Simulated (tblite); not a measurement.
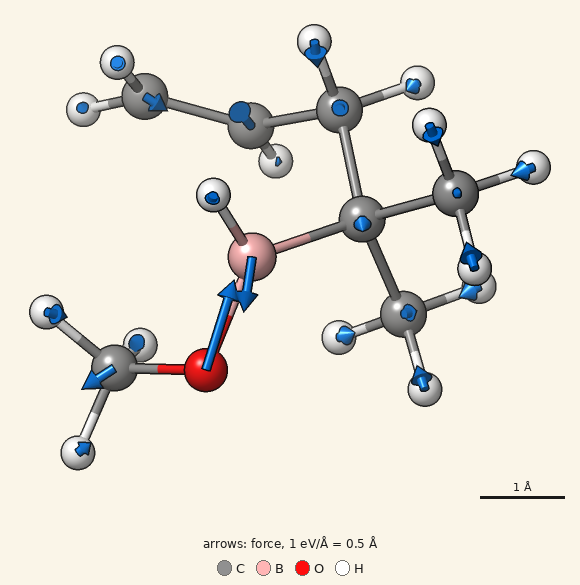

Starting geometry of C7H15BO with the computed forces as blue arrows. The picture is a ball-and-stick view, seen at a tilt.

The calculation used GFN2-xTB geometry optimisation, gas phase in tblite 0.8.0. 

What follows when this structure is relaxed?

It isn't relaxed: the largest force vector, on the O atom, is 2.30 eV/Å. The final displacements have little in common with the starting forces (cosine between the two patterns 0.20). The energy falls by 106.7 kJ/mol in 110 geometry steps. The largest move after the best rigid fit is that of an H atom, 1.39 Å. Largest moves by element: H 1.39 Å, O 0.93 Å, C 0.48 Å, B 0.36 Å. Near-neighbour distances that change, for instance: B–O 1.467 → 1.324 Å, C–C 1.524 → 1.494 Å, C–C 1.559 → 1.535 Å, C–H 1.116 → 1.092 Å. Among the angles between lasting bonds that change: B–O–C 108.8° → 125.1°, C–C–B 107.3° → 111.3°, C–B–O 121.8° → 118.0°. Among other motions, groups turn about B–O by about 80°, C–O by about 55°.

Timing: the GFN2-xTB geometry optimisation behind this (24 atoms in its input) took 1.6 s on one thread of Arm Neoverse N1, with a peak memory of 0.18 GiB. The host was shared, so the time is rough.
